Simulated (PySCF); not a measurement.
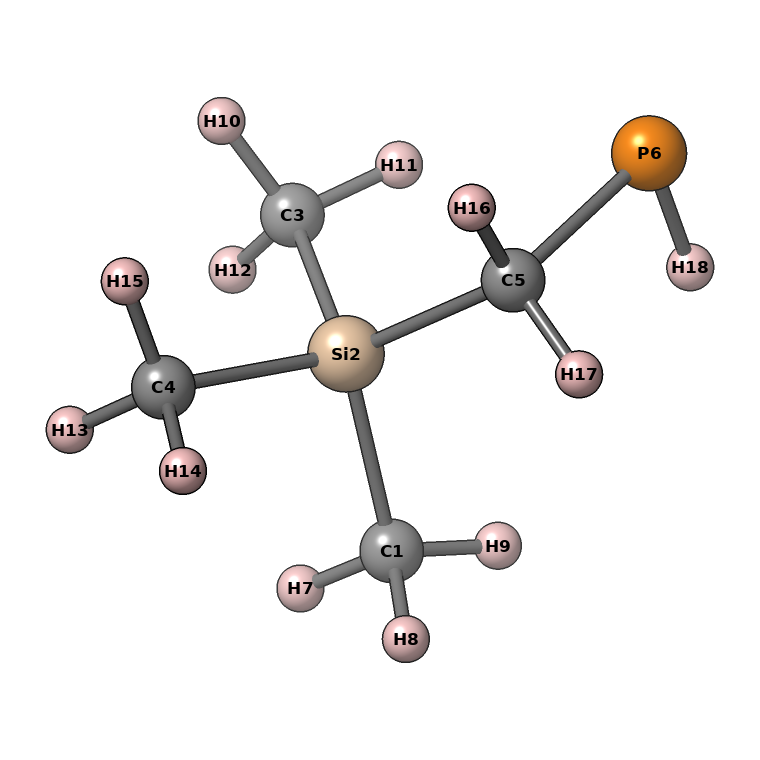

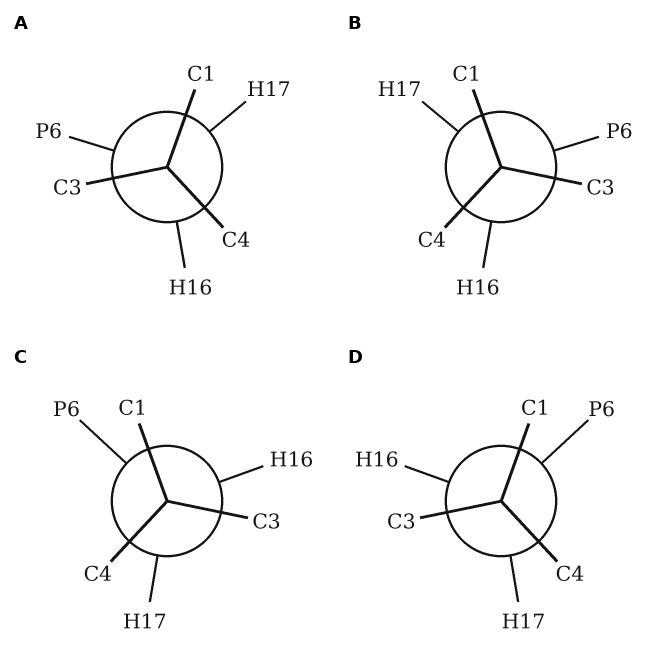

Atoms fade into the background with distance from the viewer. Bonds that would overlap in a projection are set slightly apart. Charge −1, singlet. Geometry: an image of a reaction path computed with GFN2-xTB, not a minimum.

**Which Newman projection shows the view along Si2–C5, with Si2 in front?**

B. The torsion angle C1–Si2–C5–P6 is 93°, about perpendicular.

Timing: the PBE0/pcSseg-1 NMR shielding run behind this (18 atoms in its input) took 19 s (wall time) on one thread of Arm Neoverse V2, with a peak memory of 0.8 GiB. The host was shared with other jobs.
